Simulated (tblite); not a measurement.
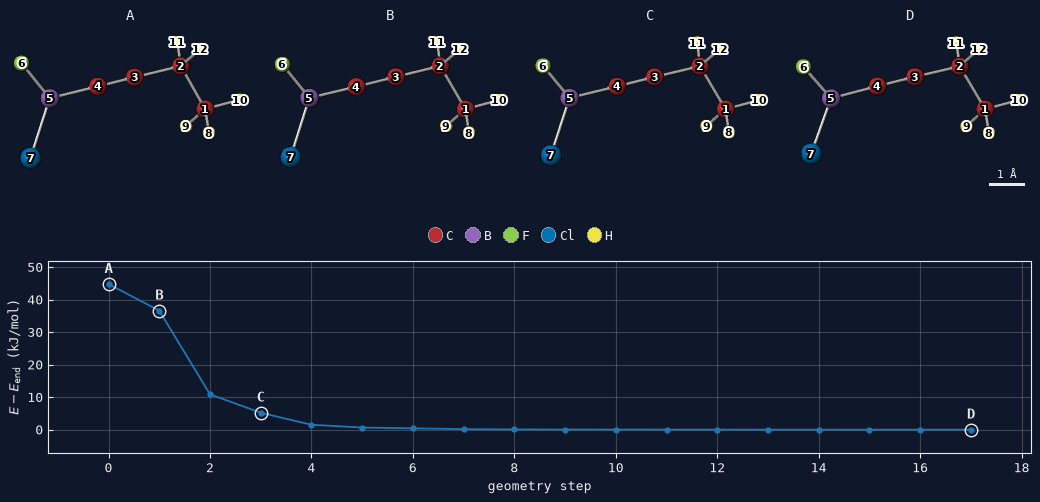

Frames of a relaxation of C$_{4}$H$_{5}$BClF, marked on the history of the run. The picture is a ball-and-stick view, seen at a tilt.

These are results of tblite, GFN2-xTB geometry optimisation, gas phase, not measurements. 

### Describe the path.

The energy falls by 44.8 kJ/mol in 17 geometry steps. The atom that moves furthest after the best rigid fit is F6 (0.13 Å). Largest moves by element: F 0.13 Å, Cl 0.13 Å, H 0.04 Å, B 0.04 Å, C 0.03 Å. Among the contacts that change: B5–Cl7 1.843 → 1.722 Å, B5–F6 1.438 → 1.326 Å, C2–C3 1.483 → 1.442 Å, C1–H10 1.123 → 1.087 Å. Bond angles that change, for instance: F6–B5–Cl7 120.0° → 117.0°. The run took 0.16 s on 1 thread of Arm Neoverse N1, on a shared host. From step 0 to 1: F6 moves most (0.05 Å), energy −8.18 kJ/mol. From step 1 to 3: F and Cl atoms move most (0.05 Å), energy −31.4 kJ/mol. From step 3 to 17: Cl7 moves most (0.05 Å), energy −5.22 kJ/mol.

```tsv
step	E − E(0), kJ/mol
0	0.00
1	-8.18
2	-33.91
3	-39.57
4	-43.28
5	-44.13
6	-44.38
7	-44.63
8	-44.72
9	-44.74
10	-44.75
11	-44.77
12	-44.77
13	-44.78
14	-44.78
15	-44.79
16	-44.79
17	-44.79
```
